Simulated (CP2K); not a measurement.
# F 1s spectrum of sulfuryl fluoride

The F K edge of one free molecule of sulfuryl fluoride (SO₂F₂), computed by linear-response time-dependent DFT in CP2K (PBE with 45 % exact exchange, aug-cc-pVTZ basis) at a relaxed geometry; the core level is corrected by the GW2X method. Each line is drawn as a Gaussian of 0.5 eV full width. The dashed line marks the ionisation threshold.

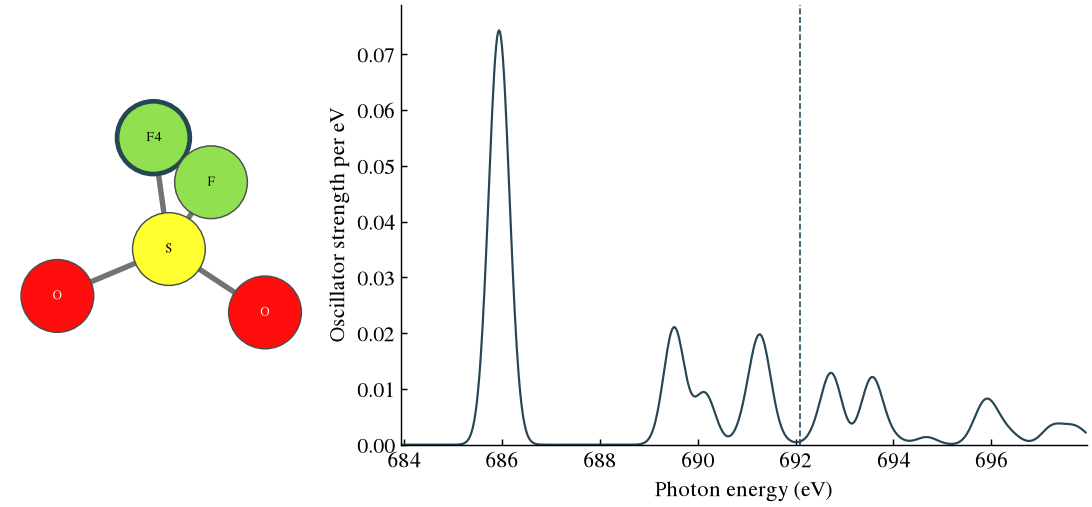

The first maximum lies at 685.9 eV, 6.2 eV below the threshold at 692.1 eV. F4 stands for two atoms with the same bonds; the curves are for one atom. Measured lines are widened by vibrations, which aren't included, and lines and thresholds may lie up to about 3 eV away. Lines above the threshold stand for a continuum and depend on the basis set.

Measured cost: 44 s on 2 threads of Arm Neoverse V1, shared host (CP2K, core-level spectrum, PBEh(45%), all-electron, F2O2S, 5 atoms, basis aug-cc-pVTZ).
